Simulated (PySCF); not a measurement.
# C₄H₉Ga: NMR shifts at several levels of theory, part 2 of 2

PySCF 2.14.0. Atoms count from 0. Earlier steps stand in the parts before.

**8. NMR shieldings: OPBE/pcSseg-1**

Job settings and geometry (Å):

```
{"job": {"kind": "nmr", "xc": "OPBE", "basis": "pcSseg-1", "pop": false}, "charge": 0, "multiplicity": 1}
Ga     2.023370     0.459662     0.586583
C      0.213175    -0.328121     0.683269
C     -0.270845    -1.096594    -0.571024
C     -1.051257     0.165300    -0.982322
C     -0.968970     0.651213     0.476403
H      3.198064    -0.326689    -0.114073
H      2.305494     1.867389     1.241243
H      0.193802    -0.902701     1.629200
H     -0.955565    -1.918650    -0.303379
H      0.475909    -1.496656    -1.275931
H     -2.046963     0.037917    -1.433586
H     -0.452752     0.805783    -1.652380
H     -0.810805     1.727013     0.655842
H     -1.857558     0.340376     1.050607
```

Level: GIAO OPBE/pcSseg-1 NMR shielding, non-relativistic, gas phase.

Standard output:

```text
coarse grid: 50384 points
cycle   1  E = -2082.7728756903  dE = -2.961e-01  |g| = 1.048e+00  |ddm| = 3.409e+00
cycle   2  E = -2082.5105398355  dE =  2.623e-01  |g| = 1.570e+00  |ddm| = 1.871e+00
cycle   3  E = -2082.8912576336  dE = -3.807e-01  |g| = 2.006e-01  |ddm| = 1.422e+00
cycle   4  E = -2082.9007235985  dE = -9.466e-03  |g| = 9.104e-02  |ddm| = 2.885e-01
cycle   5  E = -2082.9022603137  dE = -1.537e-03  |g| = 1.550e-02  |ddm| = 9.467e-02
cycle   6  E = -2082.9023156912  dE = -5.538e-05  |g| = 4.440e-03  |ddm| = 2.136e-02
cycle   7  E = -2082.9023198662  dE = -4.175e-06  |g| = 1.408e-03  |ddm| = 5.202e-03
final grid: 106472 points
cycle   8  E = -2082.9023312212  dE =  6.119e-07  |g| = 2.144e-03  |ddm| = 3.813e-03
cycle   9  E = -2082.9023291055  dE =  2.116e-06  |g| = 3.605e-03  |ddm| = 5.167e-03
cycle  10  E = -2082.9023323791  dE = -3.274e-06  |g| = 1.541e-04  |ddm| = 3.289e-03
cycle  11  E = -2082.9023323852  dE = -6.051e-09  |g| = 4.973e-05  |ddm| = 2.070e-04
cycle  12  E = -2082.9023323858  dE = -6.503e-10  |g| = 3.820e-06  |ddm| = 5.837e-05
converged SCF energy = -2082.9023323858

GIAO shielding tensors (ppm)
atom      isotropic    diamagn.    paramagn.     s11        s22        s33       span
  0 Ga    1065.953    2638.525   -1572.571    821.222   1063.385   1313.253    492.031
  1 C      152.332     252.692    -100.360    144.132    145.266    167.598     23.466
  2 C      154.457     247.086     -92.629    138.189    154.703    170.479     32.290
  3 C      156.459     249.499     -93.040    142.763    163.300    163.314     20.551
  4 C      154.540     247.093     -92.553    138.275    154.792    170.552     32.277
  5 H       24.877      27.577      -2.699     19.556     21.501     33.573     14.017
  6 H       24.888      27.584      -2.696     19.576     21.500     33.587     14.011
  7 H       29.637      31.072      -1.435     26.062     27.837     35.012      8.950
  8 H       28.627      30.127      -1.500     26.161     26.368     33.354      7.192
  9 H       29.023      30.120      -1.096     25.157     26.955     34.957      9.800
 10 H       29.358      29.465      -0.108     25.539     26.086     36.449     10.910
 11 H       29.575      30.468      -0.893     27.444     27.852     33.429      5.985
 12 H       29.025      30.133      -1.108     25.162     26.964     34.949      9.787
 13 H       28.629      30.137      -1.508     26.148     26.377     33.364      7.216
```

Run time: 23 s. Hardware: 1 thread of Arm Neoverse V1, shared host; peak memory 0.82 GiB.

In short: δ C1 32.8, C2 30.6, C3 28.7, Ga0 600, H5 6.35, H8 2.60 ppm (means over like atoms).

**9. NMR shieldings: KT2/pcSseg-1**

Same as in step 8 but for these lines:

```diff
@@ -1,2 +1,2 @@
-{"job": {"kind": "nmr", "xc": "OPBE", "basis": "pcSseg-1", "pop": false}, "charge": 0, "multiplicity": 1}
+{"job": {"kind": "nmr", "xc": "KT2", "basis": "pcSseg-1", "pop": false}, "charge": 0, "multiplicity": 1}
 Ga     2.023370     0.459662     0.586583
```

Level: GIAO KT2/pcSseg-1 NMR shielding, non-relativistic, gas phase.

Standard output:

```text
coarse grid: 50384 points
cycle   1  E = -2093.2536841425  dE = -2.412e-01  |g| = 8.281e-01  |ddm| = 3.370e+00
cycle   2  E = -2092.9909794080  dE =  2.627e-01  |g| = 1.371e+00  |ddm| = 1.703e+00
cycle   3  E = -2093.3513517651  dE = -3.604e-01  |g| = 1.764e-01  |ddm| = 1.335e+00
cycle   4  E = -2093.3592621342  dE = -7.910e-03  |g| = 7.737e-02  |ddm| = 2.678e-01
cycle   5  E = -2093.3602958292  dE = -1.034e-03  |g| = 1.570e-02  |ddm| = 7.707e-02
cycle   6  E = -2093.3603533110  dE = -5.748e-05  |g| = 4.170e-03  |ddm| = 2.177e-02
cycle   7  E = -2093.3603570580  dE = -3.747e-06  |g| = 1.169e-03  |ddm| = 4.704e-03
final grid: 106472 points
cycle   8  E = -2093.3603155632  dE =  4.246e-07  |g| = 1.804e-03  |ddm| = 3.310e-03
cycle   9  E = -2093.3603141112  dE =  1.452e-06  |g| = 2.992e-03  |ddm| = 4.290e-03
cycle  10  E = -2093.3603163933  dE = -2.282e-06  |g| = 1.124e-04  |ddm| = 2.718e-03
cycle  11  E = -2093.3603163967  dE = -3.356e-09  |g| = 3.641e-05  |ddm| = 1.709e-04
cycle  12  E = -2093.3603163970  dE = -3.347e-10  |g| = 3.720e-06  |ddm| = 4.160e-05
converged SCF energy = -2093.3603163970

GIAO shielding tensors (ppm)
atom      isotropic    diamagn.    paramagn.     s11        s22        s33       span
  0 Ga    1014.680    2641.733   -1627.053    695.785    989.134   1359.121    663.336
  1 C      142.167     252.552    -110.384    128.761    136.318    161.423     32.661
  2 C      149.142     248.242     -99.101    129.732    150.320    167.373     37.641
  3 C      151.210     250.268     -99.058    135.947    157.779    159.905     23.958
  4 C      149.246     248.241     -98.995    129.760    150.523    167.456     37.697
  5 H       24.305      27.604      -3.299     19.089     21.355     32.472     13.382
  6 H       24.316      27.611      -3.294     19.111     21.353     32.486     13.375
  7 H       29.358      30.913      -1.555     26.233     27.686     34.153      7.920
  8 H       28.409      30.175      -1.766     26.040     26.477     32.711      6.670
  9 H       28.756      30.189      -1.433     25.084     26.698     34.488      9.404
 10 H       29.197      29.363      -0.165     25.504     26.005     36.082     10.578
 11 H       29.420      30.676      -1.256     27.604     27.759     32.898      5.294
 12 H       28.758      30.201      -1.444     25.089     26.705     34.479      9.390
 13 H       28.412      30.184      -1.771     26.024     26.489     32.724      6.700
```

Run time: 23 s. Hardware: 1 thread of Arm Neoverse V1, shared host; peak memory 0.82 GiB.

Key values: δ C1 41.1, C2 34.0, C3 32.0, Ga0 699, H5 6.87, H8 2.77 ppm (means over like atoms).

**10. Shielding tensors: KT3/pcSseg-1**

Same as in step 9 but for these lines:

```diff
@@ -1,2 +1,2 @@
-{"job": {"kind": "nmr", "xc": "KT2", "basis": "pcSseg-1", "pop": false}, "charge": 0, "multiplicity": 1}
+{"job": {"kind": "nmr", "xc": "KT3", "basis": "pcSseg-1", "pop": false}, "charge": 0, "multiplicity": 1}
 Ga     2.023370     0.459662     0.586583
```

With the program's defaults for keys left out, this is: GIAO KT3/pcSseg-1 NMR shielding, non-relativistic, gas phase.

Standard output:

```text
coarse grid: 50384 points
cycle   1  E = -2092.5319004692  dE = -2.716e-01  |g| = 7.823e-01  |ddm| = 3.385e+00
cycle   2  E = -2092.2902886427  dE =  2.416e-01  |g| = 1.289e+00  |ddm| = 1.788e+00
cycle   3  E = -2092.6293297754  dE = -3.390e-01  |g| = 1.576e-01  |ddm| = 1.351e+00
cycle   4  E = -2092.6355408907  dE = -6.211e-03  |g| = 7.288e-02  |ddm| = 2.437e-01
cycle   5  E = -2092.6364483561  dE = -9.075e-04  |g| = 1.432e-02  |ddm| = 7.382e-02
cycle   6  E = -2092.6364959143  dE = -4.756e-05  |g| = 3.346e-03  |ddm| = 1.838e-02
cycle   7  E = -2092.6364980158  dE = -2.102e-06  |g| = 1.222e-03  |ddm| = 3.930e-03
final grid: 106472 points
cycle   8  E = -2092.6364668608  dE =  4.867e-07  |g| = 1.875e-03  |ddm| = 3.384e-03
cycle   9  E = -2092.6364652508  dE =  1.610e-06  |g| = 3.124e-03  |ddm| = 4.586e-03
cycle  10  E = -2092.6364677692  dE = -2.518e-06  |g| = 1.152e-04  |ddm| = 2.899e-03
cycle  11  E = -2092.6364677725  dE = -3.282e-09  |g| = 4.055e-05  |ddm| = 1.543e-04
cycle  12  E = -2092.6364677730  dE = -4.620e-10  |g| = 3.040e-06  |ddm| = 4.870e-05
converged SCF energy = -2092.6364677730

GIAO shielding tensors (ppm)
atom      isotropic    diamagn.    paramagn.     s11        s22        s33       span
  0 Ga    1089.686    2641.670   -1551.984    824.687   1083.516   1360.853    536.165
  1 C      145.117     252.025    -106.908    136.039    137.735    161.577     25.539
  2 C      149.063     247.533     -98.470    130.897    149.668    166.624     35.728
  3 C      150.943     249.452     -98.508    135.901    158.269    158.660     22.759
  4 C      149.154     247.535     -98.382    130.941    149.826    166.695     35.754
  5 H       24.984      28.016      -3.032     19.756     21.754     33.442     13.686
  6 H       24.995      28.023      -3.028     19.777     21.752     33.456     13.679
  7 H       29.656      31.148      -1.492     26.448     27.989     34.529      8.081
  8 H       28.642      30.248      -1.607     26.305     26.619     33.001      6.696
  9 H       29.018      30.364      -1.346     25.352     27.015     34.687      9.335
 10 H       29.365      29.428      -0.064     25.717     26.240     36.137     10.420
 11 H       29.628      30.839      -1.211     27.810     27.894     33.180      5.371
 12 H       29.019      30.377      -1.358     25.356     27.023     34.679      9.323
 13 H       28.644      30.258      -1.614     26.290     26.629     33.013      6.722
```

Run time: 23 s. Hardware: 1 thread of Arm Neoverse V1, shared host; peak memory 0.82 GiB.

This run: δ C1 37.2, C2 33.2, C3 31.4, Ga0 612, H5 6.33, H8 2.68 ppm (means over like atoms).

**11. NMR shieldings: B97-D/pcSseg-1**

Same as in step 10 but for these lines:

```diff
@@ -1,2 +1,2 @@
-{"job": {"kind": "nmr", "xc": "KT3", "basis": "pcSseg-1", "pop": false}, "charge": 0, "multiplicity": 1}
+{"job": {"kind": "nmr", "xc": "B97-D", "basis": "pcSseg-1", "pop": false}, "charge": 0, "multiplicity": 1}
 Ga     2.023370     0.459662     0.586583
```

With the program's defaults for keys left out, this is: GIAO B97-D/pcSseg-1 NMR shielding, non-relativistic, gas phase.

Standard output:

```text
coarse grid: 50384 points
cycle   1  E = -2083.1226798104  dE = -2.761e-01  |g| = 1.000e+00  |ddm| = 3.420e+00
cycle   2  E = -2082.8225101351  dE =  3.002e-01  |g| = 1.570e+00  |ddm| = 1.848e+00
cycle   3  E = -2083.2374578269  dE = -4.149e-01  |g| = 2.193e-01  |ddm| = 1.471e+00
cycle   4  E = -2083.2494218800  dE = -1.196e-02  |g| = 9.538e-02  |ddm| = 3.166e-01
cycle   5  E = -2083.2510401257  dE = -1.618e-03  |g| = 1.791e-02  |ddm| = 9.552e-02
cycle   6  E = -2083.2511132077  dE = -7.308e-05  |g| = 5.673e-03  |ddm| = 2.420e-02
cycle   7  E = -2083.2511201107  dE = -6.903e-06  |g| = 1.429e-03  |ddm| = 5.863e-03
final grid: 106472 points
cycle   8  E = -2083.2511231090  dE =  5.793e-07  |g| = 2.134e-03  |ddm| = 3.946e-03
cycle   9  E = -2083.2511210045  dE =  2.105e-06  |g| = 3.587e-03  |ddm| = 5.103e-03
cycle  10  E = -2083.2511242702  dE = -3.266e-06  |g| = 1.555e-04  |ddm| = 3.192e-03
cycle  11  E = -2083.2511242763  dE = -6.049e-09  |g| = 5.425e-05  |ddm| = 2.305e-04
cycle  12  E = -2083.2511242771  dE = -7.904e-10  |g| = 5.469e-06  |ddm| = 6.267e-05
converged SCF energy = -2083.2511242771

GIAO shielding tensors (ppm)
atom      isotropic    diamagn.    paramagn.     s11        s22        s33       span
  0 Ga     992.406    2639.612   -1647.206    680.410    983.789   1313.020    632.610
  1 C      140.262     251.835    -111.573    127.882    136.439    156.466     28.584
  2 C      146.581     247.317    -100.736    129.994    146.676    163.074     33.080
  3 C      148.489     249.248    -100.759    135.188    154.814    155.465     20.277
  4 C      146.675     247.320    -100.645    130.078    146.797    163.151     33.073
  5 H       24.693      27.944      -3.251     19.409     21.584     33.088     13.679
  6 H       24.705      27.950      -3.246     19.430     21.582     33.102     13.671
  7 H       29.734      30.919      -1.185     26.596     28.121     34.484      7.887
  8 H       28.799      30.193      -1.395     26.468     26.751     33.176      6.708
  9 H       29.105      30.295      -1.190     25.475     27.158     34.684      9.209
 10 H       29.480      29.352       0.128     25.867     26.399     36.174     10.306
 11 H       29.753      30.876      -1.123     27.908     28.018     33.332      5.424
 12 H       29.107      30.310      -1.203     25.481     27.165     34.676      9.195
 13 H       28.801      30.203      -1.402     26.453     26.761     33.188      6.734
```

It took 24 s on 1 thread of Arm Neoverse V1, shared host; peak memory 0.82 GiB.

In short: δ C1 38.9, C2 32.5, C3 30.7, Ga0 679, H5 6.71, H8 2.61 ppm (means over like atoms).

**12. NMR shieldings: B3LYP/pcSseg-1**

Same as in step 11 but for these lines:

```diff
@@ -1,2 +1,2 @@
-{"job": {"kind": "nmr", "xc": "B97-D", "basis": "pcSseg-1", "pop": false}, "charge": 0, "multiplicity": 1}
+{"job": {"kind": "nmr", "xc": "B3LYP", "basis": "pcSseg-1", "pop": false}, "charge": 0, "multiplicity": 1}
 Ga     2.023370     0.459662     0.586583
```

Method: GIAO B3LYP/pcSseg-1 NMR shielding, non-relativistic, gas phase.

Standard output:

```text
coarse grid: 50384 points
cycle   1  E = -2082.3631199145  dE = -1.783e-01  |g| = 1.084e+00  |ddm| = 3.378e+00
cycle   2  E = -2082.2434120432  dE =  1.197e-01  |g| = 1.374e+00  |ddm| = 1.381e+00
cycle   3  E = -2082.4750371674  dE = -2.316e-01  |g| = 1.257e-01  |ddm| = 9.663e-01
cycle   4  E = -2082.4781620556  dE = -3.125e-03  |g| = 6.155e-02  |ddm| = 1.682e-01
cycle   5  E = -2082.4789332716  dE = -7.712e-04  |g| = 6.947e-03  |ddm| = 5.655e-02
cycle   6  E = -2082.4789443586  dE = -1.109e-05  |g| = 1.661e-03  |ddm| = 8.403e-03
cycle   7  E = -2082.4789448944  dE = -5.358e-07  |g| = 6.452e-04  |ddm| = 1.947e-03
final grid: 106472 points
cycle   8  E = -2082.4789091352  dE =  3.050e-08  |g| = 8.381e-04  |ddm| = 1.967e-03
cycle   9  E = -2082.4789089824  dE =  1.528e-07  |g| = 1.155e-03  |ddm| = 1.551e-03
cycle  10  E = -2082.4789093068  dE = -3.243e-07  |g| = 3.129e-05  |ddm| = 8.969e-04
cycle  11  E = -2082.4789093070  dE = -2.037e-10  |g| = 1.349e-05  |ddm| = 4.129e-05
converged SCF energy = -2082.4789093070

GIAO shielding tensors (ppm)
atom      isotropic    diamagn.    paramagn.     s11        s22        s33       span
  0 Ga    1015.937    2637.161   -1621.225    711.573   1001.082   1335.154    623.581
  1 C      142.198     251.085    -108.887    129.193    137.437    159.962     30.769
  2 C      147.961     246.758     -98.797    131.482    148.327    164.074     32.592
  3 C      149.886     248.721     -98.835    136.318    156.589    156.752     20.434
  4 C      148.053     246.762     -98.709    131.575    148.438    164.146     32.570
  5 H       24.831      27.878      -3.046     19.598     21.564     33.333     13.735
  6 H       24.842      27.885      -3.043     19.618     21.562     33.346     13.729
  7 H       29.912      30.893      -0.980     26.700     28.117     34.920      8.220
  8 H       28.846      30.159      -1.313     26.434     26.660     33.444      7.010
  9 H       29.187      30.219      -1.032     25.421     27.179     34.961      9.540
 10 H       29.513      29.328       0.184     25.821     26.315     36.402     10.581
 11 H       29.782      30.722      -0.940     27.789     27.993     33.563      5.774
 12 H       29.190      30.234      -1.044     25.428     27.188     34.954      9.526
 13 H       28.848      30.168      -1.320     26.419     26.669     33.455      7.035
```

Wall time 15 s (1 thread of Arm Neoverse V1, shared host); peak memory 0.87 GiB.

Key values: δ C1 37.0, C2 31.2, C3 29.3, Ga0 675, H5 6.55, H8 2.54 ppm (means over like atoms).

**13. Run by run: NMR shifts**

Shifts (ppm) of some atoms, chosen among heavy atoms and hydrogens apart, means over like atoms, with basis size and wall time:

```
           run    C2    C3    C1    H5    H9    H7  Ga0  functions   time
   HF/pcSseg-1  25.0  24.1  20.5  5.47  1.84  0.84  493        154  8.1 s
  LDA/pcSseg-1  32.3  29.9  44.0  7.46  2.40  1.81  831        154   20 s
  PBE/pcSseg-1  32.4  30.4  39.8  6.90  2.32  1.70  714        154   24 s
 BLYP/pcSseg-1  33.5  31.5  42.5  6.91  2.33  1.68  723        154   24 s
 BP86/pcSseg-1  32.5  30.4  40.3  6.96  2.33  1.73  723        154   24 s
 OPBE/pcSseg-1  30.6  28.7  32.8  6.35  2.20  1.59  600        154   23 s
  KT2/pcSseg-1  34.0  32.0  41.1  6.87  2.42  1.82  699        154   23 s
  KT3/pcSseg-1  33.2  31.4  37.2  6.33  2.30  1.66  612        154   23 s
B97-D/pcSseg-1  32.5  30.7  38.9  6.71  2.30  1.68  679        154   24 s
B3LYP/pcSseg-1  31.2  29.3  37.0  6.55  2.19  1.47  675        154   15 s
```

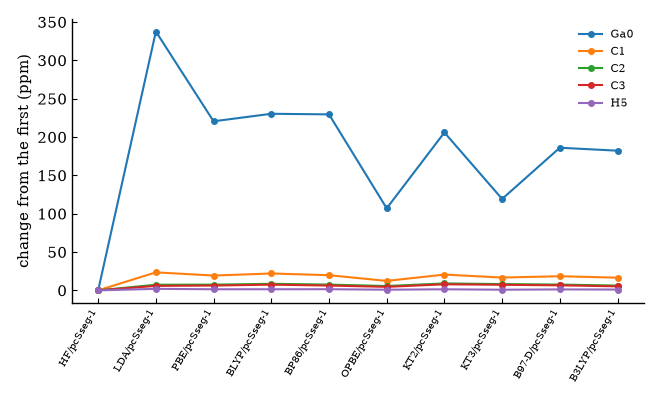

How five of the tabulated atoms move from run to run.

**14. What came out**

This closing draws on all 2 parts.

| quantity | value |
| --- | --- |
| point group | Cs |
| rotational constants (main isotopes) | 7.59, 1.80, 1.68 GHz |
| 13C shifts against TMS (HF/pcSseg-1, means over atoms taken as alike) | 25.0, 24.1, 20.5 ppm |
| 1H shifts against TMS (HF/pcSseg-1, means over atoms taken as alike) | 5.47, 2.33, 1.84, 1.78, 1.46, 0.84 ppm |
| 71Ga shifts against GaH4- (HF/pcSseg-1) | 493 ppm |
| range of the shift of Ga0 | 493 to 831 ppm |

What this shows: Single values in the summary come from the first sound run of each kind (HF/pcSseg-1), which need not be the best level. The start of the PBE0/def2-SVP relaxation was shaken at random by about 0.01 Å, so part of the energy gained, and of the first lengths quoted, undoes that. Over 6 steps the energy fell by 0.225 eV; of the close pairs, Ga0–C1 changed most, 2.059 to 1.977 Å. At HF/pcSseg-1: Shielding is most anisotropic at Ga0 (span 350 ppm, paramagnetic term -1290 ppm). In ppm, Ga0 moves most: its shift spreads over 338 ppm, from 493 (HF/pcSseg-1) to 831 (LDA/pcSseg-1). Spin-orbit coupling is left out, which matters for shieldings and couplings at and beside the heavy atoms.
